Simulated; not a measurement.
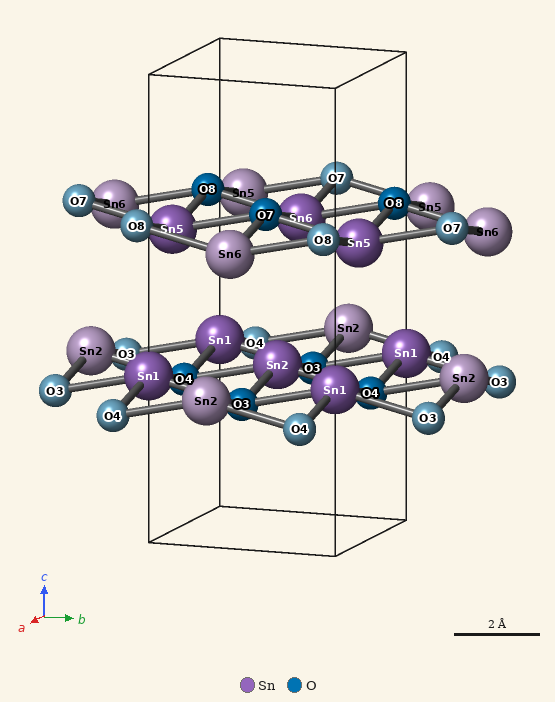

Fig. 1: The input geometry (ball-and-stick view of the cell of the calculation, with the vacuum cut short, seen slightly off an axis; neighbours outside the cell are drawn fainter; atoms are numbered from 1 in the order of the input). An atom can appear more than once, as a periodic image. Near neighbours in the periodic cell (some may lie outside the picture): Sn has 4 O at 2.42 Å; O has 4 Sn at 2.42 Å.

## Geometry relaxation of SnO (part 1 of 2)

- system: SnO (slab, 8 atoms in the cell)
- method: DFT PBE+D3(BJ), scalar-relativistic, plane waves, PAW, PAW set soft_1, no spin polarisation

The input holds or restrains some coordinates. Forces given for the steps count only the free coordinates. Figures and captions count atoms from 1; the log counts them from 0 in places.

**What the program printed**
```
Engine: dft, aarch64-unknown-linux-gnu
Pseudopotentials: kind: paw
Pseudopotential: Sn, paw, valence charge 14, recommended cutoff 420 eV (normal), [file]
Pseudopotential: O, paw, valence charge 6, recommended cutoff 420 eV (normal), [file]
Functional definition: PBE
  parameter kappa = 0.804
  parameter beta = 0.06672455060314922
  exchange = pbe_x(kappa = kappa, mu = beta*pi^2/3)
  correlation = pbe_c(beta = beta)
Crystal: 8 atoms, lattice volume = 422.819 Å³
Basis set: ecut = 420 eV, 8295 PW (Γ), exchange–correlation on 64×64×256 points (8 copies of the dense FFT grid, shifted against one another)
Bands: 48, of which v1, the nominal top of the filled ones, is band 40 counted from 1 (39 counted from 0)
Symmetry: 2 space group operations
Space group: Pm (ITA 6), of the structure as read, at distance tolerance 7.5e-5 Å
k-points: 16 of 49 (time reversal used)
Non-local potential: Sn, projectors of the file, l = 0: 2, l = 1: 2, l = 2: 2, l = 3: 1
Non-local potential: O, projectors of the file, l = 0: 2, l = 1: 2, l = 2: 1
PAW form: soft (Blöchl's): semilocal exchange-correlation on the pseudo side does not see the compensation charge
PAW one-centre angular grid: Sn, 590 points (default); XC on 64 Gauss nodes
PAW one-centre angular grid: O, 110 points (default); XC on 64 Gauss nodes
Initial density: superposition of atomic densities (neutral atoms: chi_scale 0, normalization atom)
Initial wavefunctions: pseudopotential atomic-orbital guess
Functional: x = pbe(κ = 0.804, μ = 0.2195149727645171), c = pbe(β = 0.06672455060314922)
SCF iter   1: F=—  HF=-26372.993566 eV  |F-HF|=—  |Δ(HF+E_count)|=         —  Δρ=8.45e-2  dr2=3.94e1  ethr=3.10e-3  p=-0.000 e·Å  D=-7.62e-7 V/Å  ΔV_dip=0.00 eV  dr2_dipole=1.70e-7  V_vac-E_F(+/−)=6.39/6.39 eV  ⟨swp⟩=6.8  Hψ=2899  notcnv=0  defer=2
efield: sawtooth ramp at fractional position 0.8304 (placed from the atoms, in the widest stretch of the axis that holds none; the zero of the levels goes with the place), width 0.0400; the density the first Hamiltonian is built on has a dipole p = -0.000 e·Å; the dipole correction subtracts the counter field D = -7.62e-7 V/Å, which shifts the + side's vacuum level by +0.00 eV against the − side's; the planar-averaged density in the ramp window peaks in size at 1.2e-6 e/Å³
preconditioner: auto → Resta (q_TF=auto, 2.067 Å⁻¹)  ε∞=1.9  [insulator: Δε(μ)=1.360 eV  Ē_g=16.990 eV  σ=0.050 eV  W_gap=1.00  n_scr=68 (ndim 8)  ℏωp=16.2 eV  f_vac=0.592  D(μ)=0.00/eV (n_scr^D=0)  ε∞_Penn≈1.9  vacuum switching on, ρ_ref=2.1e-2 e/Å³]
SCF iter   2: F=—  HF=-26368.512333 eV  |F-HF|=—  |Δ(HF+E_count)|=    4.48e0  Δρ=8.66e-2  dr2=2.86e1  ethr=3.10e-3  p=-0.000 e·Å  D=-8.90e-5 V/Å  ΔV_dip=0.00 eV  dr2_dipole=1.55e-6  V_vac-E_F(+/−)=4.54/4.54 eV  ⟨swp⟩=5.3  Hψ=2289  notcnv=0  defer=59
preconditioner: auto → LDOS  [insulator: Δε(μ)=0.157 eV  Ē_g=16.821 eV  σ=0.050 eV  W_gap=0.97  n_scr=68 (ndim 8)  ℏωp=16.2 eV  f_vac=0.602  D(μ)=0.30/eV (n_scr^D=2)  ε∞_Penn≈1.9  β→1.0]
SCF iter   3: F=—  HF=-26363.947686 eV  |F-HF|=—  |Δ(HF+E_count)|=    4.56e0  Δρ=1.18e-2  dr2=1.40e0  ethr=3.10e-3  p=-0.000 e·Å  D=-7.03e-5 V/Å  ΔV_dip=0.00 eV  dr2_dipole=1.79e-6  V_vac-E_F(+/−)=4.82/4.82 eV  ⟨swp⟩=4.8  Hψ=2048  notcnv=0  defer=49
SCF iter   4: F=—  HF=-26363.801850 eV  |F-HF|=—  |Δ(HF+E_count)|=   1.46e-1  Δρ=5.35e-3  dr2=4.94e-1  ethr=1.75e-3  p=0.001 e·Å  D=4.05e-4 V/Å  ΔV_dip=-0.01 eV  dr2_dipole=1.50e-5  V_vac-E_F(+/−)=5.08/5.08 eV  ⟨swp⟩=4.0  Hψ=1681  notcnv=0  defer=54
SCF iter   5: F=—  HF=-26363.709298 eV  |F-HF|=—  |Δ(HF+E_count)|=   9.26e-2  Δρ=3.06e-3  dr2=7.86e-2  ethr=6.17e-4  p=-0.001 e·Å  D=-2.52e-4 V/Å  ΔV_dip=0.00 eV  dr2_dipole=2.86e-6  V_vac-E_F(+/−)=4.63/4.62 eV  ⟨swp⟩=4.0  Hψ=1504  notcnv=0  defer=54
SCF iter   6: F=—  HF=-26363.709566 eV  |F-HF|=—  |Δ(HF+E_count)|=   2.68e-4  Δρ=3.10e-3  dr2=7.08e-2  ethr=9.82e-5  p=0.002 e·Å  D=8.18e-4 V/Å  ΔV_dip=-0.02 eV  dr2_dipole=4.98e-5  V_vac-E_F(+/−)=4.68/4.69 eV  ⟨swp⟩=2.8  Hψ=1097  notcnv=0  defer=54
SCF iter   7: F=—  HF=-26363.699128 eV  |F-HF|=—  |Δ(HF+E_count)|=   1.04e-2  Δρ=1.56e-3  dr2=1.79e-2  ethr=8.85e-5  p=-0.001 e·Å  D=-3.46e-4 V/Å  ΔV_dip=0.01 eV  dr2_dipole=5.91e-6  V_vac-E_F(+/−)=4.66/4.66 eV  ⟨swp⟩=1.0  Hψ=896  notcnv=0  defer=54
SCF iter   8: F=—  HF=-26363.695751 eV  |F-HF|=—  |Δ(HF+E_count)|=   3.38e-3  Δρ=3.35e-4  dr2=8.47e-4  ethr=2.24e-5  p=0.001 e·Å  D=4.73e-4 V/Å  ΔV_dip=-0.01 eV  dr2_dipole=1.76e-5  V_vac-E_F(+/−)=4.63/4.64 eV  ⟨swp⟩=2.0  Hψ=890  notcnv=0  defer=54
SCF iter   9: F=—  HF=-26363.695591 eV  |F-HF|=—  |Δ(HF+E_count)|=   1.60e-4  Δρ=4.06e-5  dr2=1.05e-5  ethr=1.06e-6  p=-0.000 e·Å  D=-1.77e-5 V/Å  ΔV_dip=0.00 eV  dr2_dipole=3.78e-8  V_vac-E_F(+/−)=4.63/4.63 eV  ⟨swp⟩=2.1  Hψ=953  notcnv=0  defer=54
SCF iter  10: F=—  HF=-26363.695569 eV  |F-HF|=—  |Δ(HF+E_count)|=   2.17e-5  Δρ=9.21e-6  dr2=4.00e-7  ethr=1.31e-8  p=-0.000 e·Å  D=-4.16e-5 V/Å  ΔV_dip=0.00 eV  dr2_dipole=8.88e-9  V_vac-E_F(+/−)=4.63/4.63 eV  ⟨swp⟩=2.5  Hψ=1057  notcnv=0  defer=54
SCF iter  11: F=-26363.695569 eV  HF=-26363.695569 eV  |F-HF|=2.38e-8  |Δ(HF+E_count)|=   2.33e-8  Δρ=2.36e-6  dr2=2.93e-8  ethr=2.81e-10  p=-0.000 e·Å  D=-6.07e-5 V/Å  ΔV_dip=0.00 eV  dr2_dipole=3.67e-14  V_vac-E_F(+/−)=4.63/4.63 eV  ⟨swp⟩=20.8  Hψ=7248  notcnv=0
SCF 1 converged in 11 iterations: F = -26363.695569 eV  dr2 = 2.93e-8
  greatest PAW one-centre occupation: 0.993 electrons in one spin orbital (limit 2), on the Sn atom at site 0 (counted from 0), in its partial waves of l = 2
relax step   1: F+E_penalty+E_count = -26363.69556931 eV  Δ(F+E_penalty+E_count) = +0.000e0 eV  max|allowed force component| = 7.772e-2 eV/Å  Δτ_max = 0.0000 Å  (11 SCF iters, dr2 threshold 2.25e-7 eV, accepted)
Initial density: handed on by an earlier stage of this run
Initial wavefunctions: those handed on with the density
iter 1 solved again at ethr=1.57e-4 eV; its pass at ethr=3.10e-3 eV (dr2=1.26e-1 eV) is discarded
SCF iter   1: F=—  HF=-26363.726571 eV  |F-HF|=—  |Δ(HF+E_count)|=         —  Δρ=4.95e-3  dr2=1.29e-1  ethr=1.57e-4  p=-0.000 e·Å  D=-6.02e-5 V/Å  ΔV_dip=0.00 eV  dr2_dipole=2.45e-3  V_vac-E_F(+/−)=4.53/4.53 eV  ⟨swp⟩=1.7  Hψ=2837  notcnv=0  defer=52
efield: sawtooth ramp at fractional position 0.8304 (handed on by an earlier solve), width 0.0400; the density the first Hamiltonian is built on has a dipole p = -0.000 e·Å; the dipole correction subtracts the counter field D = -6.02e-5 V/Å, which shifts the + side's vacuum level by +0.00 eV against the − side's; the planar-averaged density in the ramp window peaks in size at 2.9e-7 e/Å³
preconditioner: auto → Resta (q_TF=auto, 2.067 Å⁻¹)  ε∞=1.9  [insulator: Δε(μ)=0.728 eV  Ē_g=16.731 eV  σ=0.050 eV  W_gap=1.00  n_scr=68 (ndim 8)  ℏωp=16.2 eV  f_vac=0.618  D(μ)=0.00/eV (n_scr^D=0)  ε∞_Penn≈1.9  vacuum switching on, ρ_ref=2.0e-2 e/Å³]
SCF iter   2: F=—  HF=-26363.700860 eV  |F-HF|=—  |Δ(HF+E_count)|=   2.57e-2  Δρ=2.41e-3  dr2=3.08e-2  ethr=1.57e-4  p=0.027 e·Å  D=1.17e-2 V/Å  ΔV_dip=-0.22 eV  dr2_dipole=4.31e-3  V_vac-E_F(+/−)=4.28/4.50 eV  ⟨swp⟩=2.2  Hψ=1040  notcnv=0  defer=52
SCF iter   3: F=—  HF=-26363.704984 eV  |F-HF|=—  |Δ(HF+E_count)|=   4.12e-3  Δρ=2.58e-3  dr2=7.65e-2  ethr=3.85e-5  p=-0.015 e·Å  D=-6.44e-3 V/Å  ΔV_dip=0.12 eV  dr2_dipole=2.00e-2  V_vac-E_F(+/−)=4.48/4.35 eV  ⟨swp⟩=2.2  Hψ=1026  notcnv=0  defer=52  recentre
SCF iter   4: F=—  HF=-26363.700085 eV  |F-HF|=—  |Δ(HF+E_count)|=   4.90e-3  Δρ=1.70e-3  dr2=2.66e-2  ethr=3.85e-5  p=0.020 e·Å  D=8.50e-3 V/Å  ΔV_dip=-0.16 eV  dr2_dipole=6.36e-3  V_vac-E_F(+/−)=4.34/4.50 eV  ⟨swp⟩=2.0  Hψ=996  notcnv=0  defer=54
SCF iter   5: F=—  HF=-26363.697657 eV  |F-HF|=—  |Δ(HF+E_count)|=   2.43e-3  Δρ=3.62e-4  dr2=4.49e-4  ethr=3.33e-5  p=0.006 e·Å  D=2.58e-3 V/Å  ΔV_dip=-0.05 eV  dr2_dipole=3.66e-7  V_vac-E_F(+/−)=4.39/4.44 eV  ⟨swp⟩=1.9  Hψ=833  notcnv=0  defer=54
SCF iter   6: F=—  HF=-26363.697681 eV  |F-HF|=—  |Δ(HF+E_count)|=   2.41e-5  Δρ=1.72e-4  dr2=1.08e-4  ethr=5.61e-7  p=0.005 e·Å  D=2.18e-3 V/Å  ΔV_dip=-0.04 eV  dr2_dipole=1.18e-6  V_vac-E_F(+/−)=4.40/4.44 eV  ⟨swp⟩=2.1  Hψ=1026  notcnv=0  defer=54
SCF iter   7: F=—  HF=-26363.697669 eV  |F-HF|=—  |Δ(HF+E_count)|=   1.17e-5  Δρ=7.06e-5  dr2=1.99e-5  ethr=1.34e-7  p=0.004 e·Å  D=1.58e-3 V/Å  ΔV_dip=-0.03 eV  dr2_dipole=1.61e-8  V_vac-E_F(+/−)=4.41/4.44 eV  ⟨swp⟩=2.4  Hψ=1135  notcnv=0  defer=54
SCF iter   8: F=—  HF=-26363.697670 eV  |F-HF|=—  |Δ(HF+E_count)|=   4.26e-7  Δρ=3.40e-5  dr2=3.77e-6  ethr=2.49e-8  p=0.004 e·Å  D=1.56e-3 V/Å  ΔV_dip=-0.03 eV  dr2_dipole=2.95e-9  V_vac-E_F(+/−)=4.41/4.44 eV  ⟨swp⟩=2.0  Hψ=925  notcnv=0  defer=54
SCF iter   9: F=—  HF=-26363.697670 eV  |F-HF|=—  |Δ(HF+E_count)|=   4.06e-7  Δρ=1.82e-5  dr2=1.03e-6  ethr=4.71e-9  p=0.004 e·Å  D=1.55e-3 V/Å  ΔV_dip=-0.03 eV  dr2_dipole=6.23e-9  V_vac-E_F(+/−)=4.41/4.44 eV  ⟨swp⟩=2.0  Hψ=959  notcnv=0  defer=54
SCF iter  10: F=-26363.697670 eV  HF=-26363.697670 eV  |F-HF|=6.63e-8  |Δ(HF+E_count)|=   2.31e-7  Δρ=6.71e-6  dr2=9.60e-8  ethr=4.72e-10  p=0.004 e·Å  D=1.52e-3 V/Å  ΔV_dip=-0.03 eV  dr2_dipole=5.97e-10  V_vac-E_F(+/−)=4.41/4.44 eV  ⟨swp⟩=19.1  Hψ=6695  notcnv=0
SCF 2 converged in 10 iterations: F = -26363.697670 eV  dr2 = 9.60e-8
  greatest PAW one-centre occupation: 0.994 electrons in one spin orbital (limit 2), on the Sn atom at site 5 (counted from 0), in its partial waves of l = 2
relax step   2: F+E_penalty+E_count = -26363.69767047 eV  Δ(F+E_penalty+E_count) = -2.101e-3 eV  max|allowed force component| = 3.600e-2 eV/Å  Δτ_max = 0.1519 Å  (10 SCF iters, dr2 threshold 3.78e-7 eV, accepted)
SCF iter   1: F=—  HF=-26363.703076 eV  |F-HF|=—  |Δ(HF+E_count)|=         —  Δρ=1.61e-3  dr2=1.34e-2  ethr=1.75e-4  p=0.004 e·Å  D=1.52e-3 V/Å  ΔV_dip=-0.03 eV  dr2_dipole=2.85e-4  V_vac-E_F(+/−)=4.43/4.46 eV  ⟨swp⟩=4.1  Hψ=1586  notcnv=0  defer=57
efield: sawtooth ramp at fractional position 0.8304 (handed on by an earlier solve), width 0.0400; the density the first Hamiltonian is built on has a dipole p = 0.004 e·Å; the dipole correction subtracts the counter field D = 1.52e-3 V/Å, which shifts the + side's vacuum level by -0.03 eV against the − side's; the planar-averaged density in the ramp window peaks in size at 2.2e-7 e/Å³
preconditioner: auto → Resta (q_TF=auto, 2.067 Å⁻¹)  ε∞=1.9  [insulator: Δε(μ)=0.656 eV  Ē_g=16.709 eV  σ=0.050 eV  W_gap=1.00  n_scr=68 (ndim 8)  ℏωp=16.2 eV  f_vac=0.612  D(μ)=0.00/eV (n_scr^D=0)  ε∞_Penn≈1.9  vacuum switching on, ρ_ref=2.0e-2 e/Å³]
SCF iter   2: F=—  HF=-26363.701033 eV  |F-HF|=—  |Δ(HF+E_count)|=   2.04e-3  Δρ=9.49e-4  dr2=5.51e-3  ethr=1.67e-5  p=-0.006 e·Å  D=-2.64e-3 V/Å  ΔV_dip=0.05 eV  dr2_dipole=7.13e-4  V_vac-E_F(+/−)=4.50/4.45 eV  ⟨swp⟩=2.0  Hψ=1085  notcnv=0  defer=57
SCF iter   3: F=—  HF=-26363.701550 eV  |F-HF|=—  |Δ(HF+E_count)|=   5.16e-4  Δρ=1.06e-3  dr2=1.12e-2  ethr=6.88e-6  p=0.008 e·Å  D=3.33e-3 V/Å  ΔV_dip=-0.06 eV  dr2_dipole=2.71e-3  V_vac-E_F(+/−)=4.43/4.49 eV  ⟨swp⟩=2.0  Hψ=972  notcnv=0  defer=57
SCF iter   4: F=—  HF=-26363.700523 eV  |F-HF|=—  |Δ(HF+E_count)|=   1.03e-3  Δρ=4.85e-4  dr2=1.78e-3  ethr=6.88e-6  p=-0.004 e·Å  D=-1.75e-3 V/Å  ΔV_dip=0.03 eV  dr2_dipole=3.85e-4  V_vac-E_F(+/−)=4.47/4.44 eV  ⟨swp⟩=2.0  Hψ=937  notcnv=0  defer=57
SCF iter   5: F=—  HF=-26363.700364 eV  |F-HF|=—  |Δ(HF+E_count)|=   1.59e-4  Δρ=1.53e-4  dr2=7.03e-5  ethr=2.23e-6  p=-0.001 e·Å  D=-4.40e-4 V/Å  ΔV_dip=0.01 eV  dr2_dipole=3.25e-6  V_vac-E_F(+/−)=4.45/4.45 eV  ⟨swp⟩=1.8  Hψ=768  notcnv=0  defer=57
SCF iter   6: F=—  HF=-26363.700384 eV  |F-HF|=—  |Δ(HF+E_count)|=   2.01e-5  Δρ=5.68e-5  dr2=9.40e-6  ethr=8.78e-8  p=-0.001 e·Å  D=-2.94e-4 V/Å  ΔV_dip=0.01 eV  dr2_dipole=1.76e-7  V_vac-E_F(+/−)=4.45/4.44 eV  ⟨swp⟩=2.0  Hψ=975  notcnv=0  defer=57
SCF iter   7: F=—  HF=-26363.700387 eV  |F-HF|=—  |Δ(HF+E_count)|=   3.25e-6  Δρ=3.28e-5  dr2=4.41e-6  ethr=1.17e-8  p=-0.000 e·Å  D=-1.28e-4 V/Å  ΔV_dip=0.00 eV  dr2_dipole=9.07e-9  V_vac-E_F(+/−)=4.45/4.44 eV  ⟨swp⟩=2.0  Hψ=967  notcnv=0  defer=57
SCF iter   8: F=—  HF=-26363.700387 eV  |F-HF|=—  |Δ(HF+E_count)|=   3.05e-7  Δρ=1.20e-5  dr2=4.98e-7  ethr=5.51e-9  p=-0.000 e·Å  D=-1.50e-4 V/Å  ΔV_dip=0.00 eV  dr2_dipole=2.66e-12  V_vac-E_F(+/−)=4.45/4.44 eV  ⟨swp⟩=2.0  Hψ=914  notcnv=0  defer=57
SCF iter   9: F=—  HF=-26363.700387 eV  |F-HF|=—  |Δ(HF+E_count)|=   2.72e-8  Δρ=5.96e-6  dr2=8.13e-8  ethr=6.22e-10  p=-0.000 e·Å  D=-1.56e-4 V/Å  ΔV_dip=0.00 eV  dr2_dipole=3.88e-11  V_vac-E_F(+/−)=4.45/4.44 eV  ⟨swp⟩=2.0  Hψ=938  notcnv=0  defer=57
SCF iter  10: F=-26363.700387 eV  HF=-26363.700387 eV  |F-HF|=8.31e-9  |Δ(HF+E_count)|=   2.87e-8  Δρ=2.42e-6  dr2=1.20e-8  ethr=1.01e-10  p=-0.000 e·Å  D=-1.50e-4 V/Å  ΔV_dip=0.00 eV  dr2_dipole=2.63e-12  V_vac-E_F(+/−)=4.45/4.44 eV  ⟨swp⟩=18.1  Hψ=5981  notcnv=0
SCF 3 converged in 10 iterations: F = -26363.700387 eV  dr2 = 1.20e-8
  greatest PAW one-centre occupation: 0.994 electrons in one spin orbital (limit 2), on the Sn atom at site 0 (counted from 0), in its partial waves of l = 2
relax step   3: F+E_penalty+E_count = -26363.70038717 eV  Δ(F+E_penalty+E_count) = -2.717e-3 eV  max|allowed force component| = 1.726e-2 eV/Å  Δτ_max = 0.0422 Å  (10 SCF iters, dr2 threshold 8.10e-8 eV, accepted)
SCF iter   1: F=—  HF=-26363.700667 eV  |F-HF|=—  |Δ(HF+E_count)|=         —  Δρ=2.78e-4  dr2=4.58e-4  ethr=4.70e-6  p=-0.000 e·Å  D=-1.50e-4 V/Å  ΔV_dip=0.00 eV  dr2_dipole=1.38e-5  V_vac-E_F(+/−)=4.46/4.46 eV  ⟨swp⟩=2.2  Hψ=1419  notcnv=0  defer=57
efield: sawtooth ramp at fractional position 0.8304 (handed on by an earlier solve), width 0.0400; the density the first Hamiltonian is built on has a dipole p = -0.000 e·Å; the dipole correction subtracts the counter field D = -1.50e-4 V/Å, which shifts the + side's vacuum level by +0.00 eV against the − side's; the planar-averaged density in the ramp window peaks in size at 6.5e-8 e/Å³
preconditioner: auto → Resta (q_TF=auto, 2.067 Å⁻¹)  ε∞=1.9  [insulator: Δε(μ)=0.666 eV  Ē_g=16.699 eV  σ=0.050 eV  W_gap=1.00  n_scr=68 (ndim 8)  ℏωp=16.2 eV  f_vac=0.613  D(μ)=0.00/eV (n_scr^D=0)  ε∞_Penn≈1.9  vacuum switching on, ρ_ref=2.0e-2 e/Å³]
SCF iter   2: F=—  HF=-26363.700574 eV  |F-HF|=—  |Δ(HF+E_count)|=   9.38e-5  Δρ=1.58e-4  dr2=2.20e-4  ethr=5.73e-7  p=-0.002 e·Å  D=-1.01e-3 V/Å  ΔV_dip=0.02 eV  dr2_dipole=5.52e-5  V_vac-E_F(+/−)=4.48/4.46 eV  ⟨swp⟩=2.0  Hψ=1099  notcnv=0  defer=57
SCF iter   3: F=—  HF=-26363.700635 eV  |F-HF|=—  |Δ(HF+E_count)|=   6.11e-5  Δρ=2.68e-4  dr2=8.67e-4  ethr=2.74e-7  p=0.002 e·Å  D=8.09e-4 V/Å  ΔV_dip=-0.02 eV  dr2_dipole=2.23e-4  V_vac-E_F(+/−)=4.46/4.48 eV  ⟨swp⟩=2.0  Hψ=911  notcnv=0  defer=57  recentre
SCF iter   4: F=—  HF=-26363.700545 eV  |F-HF|=—  |Δ(HF+E_count)|=   9.02e-5  Δρ=5.46e-5  dr2=1.34e-5  ethr=2.74e-7  p=-0.001 e·Å  D=-3.22e-4 V/Å  ΔV_dip=0.01 eV  dr2_dipole=2.76e-6  V_vac-E_F(+/−)=4.48/4.47 eV  ⟨swp⟩=2.0  Hψ=912  notcnv=0  defer=57
SCF iter   5: F=—  HF=-26363.700551 eV  |F-HF|=—  |Δ(HF+E_count)|=   6.13e-6  Δρ=1.95e-5  dr2=1.12e-6  ethr=1.68e-8  p=-0.000 e·Å  D=-1.50e-4 V/Å  ΔV_dip=0.00 eV  dr2_dipole=1.36e-8  V_vac-E_F(+/−)=4.48/4.47 eV  ⟨swp⟩=2.0  Hψ=921  notcnv=0  defer=57
SCF iter   6: F=—  HF=-26363.700551 eV  |F-HF|=—  |Δ(HF+E_count)|=   1.59e-7  Δρ=1.13e-5  dr2=4.60e-7  ethr=1.41e-9  p=-0.000 e·Å  D=-9.53e-5 V/Å  ΔV_dip=0.00 eV  dr2_dipole=3.62e-9  V_vac-E_F(+/−)=4.48/4.47 eV  ⟨swp⟩=2.0  Hψ=964  notcnv=0  defer=57
SCF iter   7: F=-26363.700551 eV  HF=-26363.700551 eV  |F-HF|=1.33e-8  |Δ(HF+E_count)|=   8.85e-9  Δρ=2.79e-6  dr2=2.96e-8  ethr=7.99e-11  p=-0.000 e·Å  D=-6.52e-5 V/Å  ΔV_dip=0.00 eV  dr2_dipole=2.59e-10  V_vac-E_F(+/−)=4.48/4.47 eV  ⟨swp⟩=15.3  Hψ=6556  notcnv=0
SCF 4 converged in 7 iterations: F = -26363.700551 eV  dr2 = 2.96e-8
relax step   4: F+E_penalty+E_count = -26363.70055089 eV  Δ(F+E_penalty+E_count) = -1.637e-4 eV  max|allowed force component| = 2.476e-3 eV/Å  Δτ_max = 0.0083 Å  (7 SCF iters, dr2 threshold 6.40e-8 eV, accepted)
iter 1 solved again at ethr=3.66e-11 eV; its pass at ethr=3.10e-3 eV (dr2=2.93e-8 eV) is discarded
SCF iter   1: F=—  HF=-26363.700553 eV  |F-HF|=—  |Δ(HF+E_count)|=         —  Δρ=2.89e-6  dr2=2.90e-8  ethr=3.66e-11  p=-0.000 e·Å  D=-6.52e-5 V/Å  ΔV_dip=0.00 eV  dr2_dipole=1.70e-10  V_vac-E_F(+/−)=4.48/4.47 eV  ⟨swp⟩=1.0  Hψ=1920  notcnv=0
efield: sawtooth ramp at fractional position 0.8304 (handed on by an earlier solve), width 0.0400; the density the first Hamiltonian is built on has a dipole p = -0.000 e·Å; the dipole correction subtracts the counter field D = -6.52e-5 V/Å, which shifts the + side's vacuum level by +0.00 eV against the − side's; the planar-averaged density in the ramp window peaks in size at 8.6e-8 e/Å³
preconditioner: auto → Resta (q_TF=auto, 2.067 Å⁻¹)  ε∞=1.9  [insulator: Δε(μ)=0.668 eV  Ē_g=16.702 eV  σ=0.050 eV  W_gap=1.00  n_scr=68 (ndim 8)  ℏωp=16.2 eV  f_vac=0.613  D(μ)=0.00/eV (n_scr^D=0)  ε∞_Penn≈1.9  vacuum switching on, ρ_ref=2.0e-2 e/Å³]
SCF iter   2: F=—  HF=-26363.700551 eV  |F-HF|=—  |Δ(HF+E_count)|=   2.37e-6  Δρ=2.02e-6  dr2=1.58e-8  ethr=3.62e-11  p=-0.000 e·Å  D=-6.85e-5 V/Å  ΔV_dip=0.00 eV  dr2_dipole=1.39e-10  V_vac-E_F(+/−)=4.48/4.47 eV  ⟨swp⟩=2.0  Hψ=1351  notcnv=0
SCF iter   3: F=-26363.700551 eV  HF=-26363.700551 eV  |F-HF|=8.59e-10  |Δ(HF+E_count)|=  7.93e-10  Δρ=1.06e-6  dr2=3.88e-9  ethr=1.12e-11  p=-0.000 e·Å  D=-6.65e-5 V/Å  ΔV_dip=0.00 eV  dr2_dipole=3.05e-10  V_vac-E_F(+/−)=4.48/4.47 eV  ⟨swp⟩=9.5  Hψ=5050  notcnv=0
SCF 5 converged in 3 iterations: F = -26363.700551 eV  dr2 = 3.88e-9
relax step   5: F+E_penalty+E_count = -26363.70055090 eV  Δ(F+E_penalty+E_count) = -1.389e-8 eV  max|allowed force component| = 2.487e-3 eV/Å  Δτ_max = 0.0000 Å  (3 SCF iters, accepted)
```

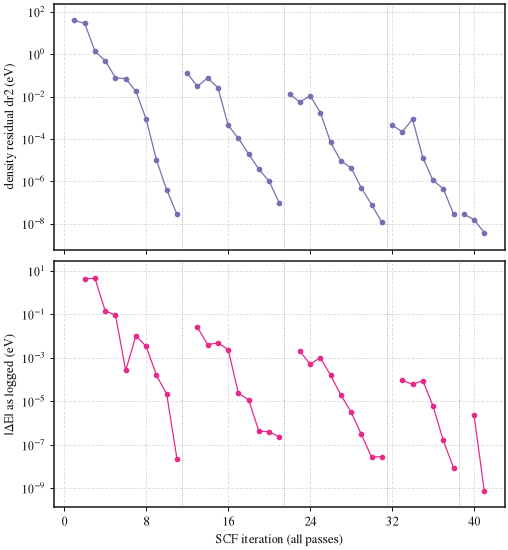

Fig. 2: Convergence of the self-consistent field: density residual dr2 and size of the energy change against the SCF iteration. The dotted lines part the SCF passes of the relaxation: geometry steps, rejected trials and re-solves on a re-selected basis. The 5 passes take 3 to 11 iterations each, 41 in all.

Time and hardware: the PBE+D3(BJ) relaxation behind this (8 atoms in its input) took 2.9 min of wall time on one thread of Arm Neoverse V1, with a peak memory of 0.61 GiB. Command: `dft run input.yaml --threads 1 --pin off --max-ram 3072MiB --backend cpu --events-out ev --progress --plain --runs-dir out`. The host was shared, and the program was a development build.
